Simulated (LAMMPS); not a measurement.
# Quenching a melt: 68P₂O₅–32SrO (mol %) glass

103 atoms are held at 4000 K as a melt and then, over the shaded 74 ps, cooled to 300 K at 50 K/ps at fixed volume, with the pair potential of Pedone and co-workers (2006) in LAMMPS; after 10 ps more at zero pressure the cell has 2.82 g/cm³. Dots are single snapshots, and so few atoms make the temperature jump about.

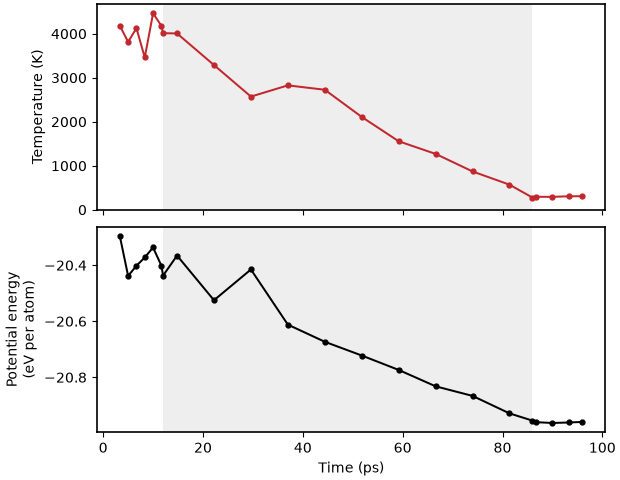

From the melt to the end the potential energy falls by 0.56 eV per atom. Atoms that swing about fixed places lose 3/2 k_B of it for each kelvin, 0.48 eV from the mean 4010 K of the melt to 303 K; the other 0.08 eV goes with the change of structure, and with the wider swings of a melt. 50 K/ps is 5 × 10¹³ K/s, many orders of magnitude faster than glass is made in practice.

Values given without a source come from calculations.

Run time: 16 s on 1 thread of Intel Xeon 6975P-C (Granite Rapids), shared host (LAMMPS, preparing the cell, Sr6P26O71, 103 atoms).
